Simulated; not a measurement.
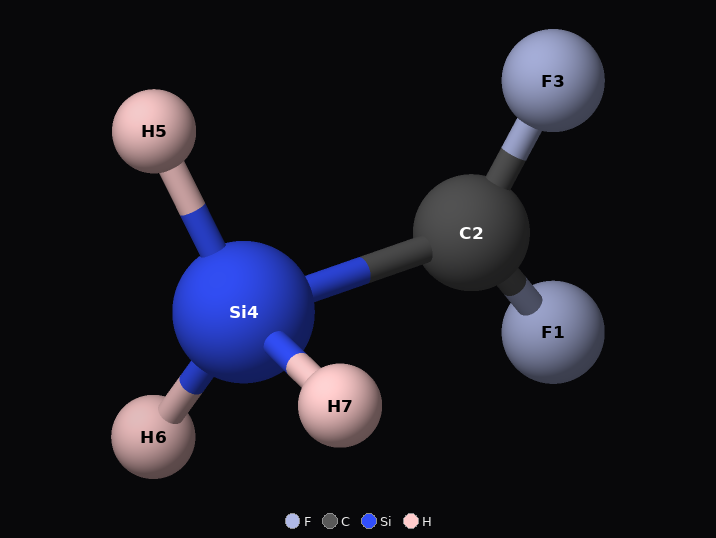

The atoms are numbered. The species has charge +1 and is a spin singlet. The computed structure is the end point of a PBE0-D4/def2-TZVP optimisation. No frequency run is at hand to confirm it as a minimum.

Which atoms are bonded, and how long are the bonds?

```tsv
bond	length (Å)
F1–C2	1.250
C2–F3	1.250
C2–Si4	1.976
Si4–H5	1.472
Si4–H6	1.472
Si4–H7	1.481
```

The PBE0-D4/def2-TZVP run behind this (7 atoms in its input) took 64 s on 2 threads of Arm Neoverse V2. The host was shared, so the time is rough. The program was a development build.
